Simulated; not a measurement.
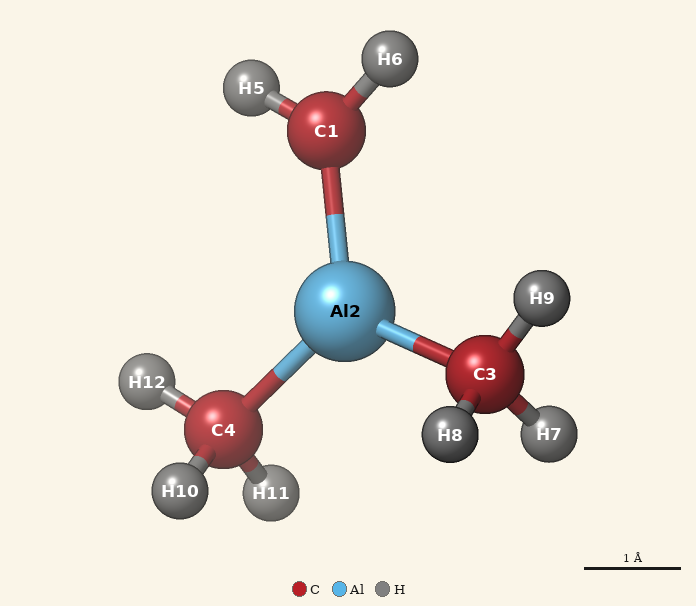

Orthographic view. Depth is shown by fading: the farther an atom, the more it takes the colour of the background. State: neutral, doublet. The computed structure is the end point of a PBE0-D4/def2-TZVP optimisation.

Write a Z-matrix (Å, degrees) in the order of the atom numbers, with these reference atoms: 2 to 1; 3 to 2, 1; 4 to 2, 1, 3; 5 to 1, 2, 4; 6 to 1, 5, 2; 7 to 3, 2, 1; 8 to 3, 7, 2; 9 to 3, 8, 7; 10 to 4, 2, 1; 11 to 4, 10, 2; 12 to 4, 10, 11.

```
C  
Al   1   1.933
C    2   1.956   1   119.7
C    2   1.956   1   119.7   3  -179.6
H    1   1.090   2   124.3   4     0.2
H    1   1.090   5   111.3   2   180.0
H    3   1.096   2   110.9   1  -116.7
H    3   1.095   7   106.1   2   120.9
H    3   1.093   8   107.7   7  -114.9
H    4   1.095   2   111.2   1  -125.2
H    4   1.096  10   106.1   2   120.7
H    4   1.093  10   107.7  11   114.9
```

Time and hardware: the PBE0-D4/def2-TZVP relaxation behind this (12 atoms in its input) took 37 s of wall time on one NVIDIA H100 GPU, with 4 threads of AMD EPYC 7R13. The host and GPU were shared with other jobs. The program was a development build.
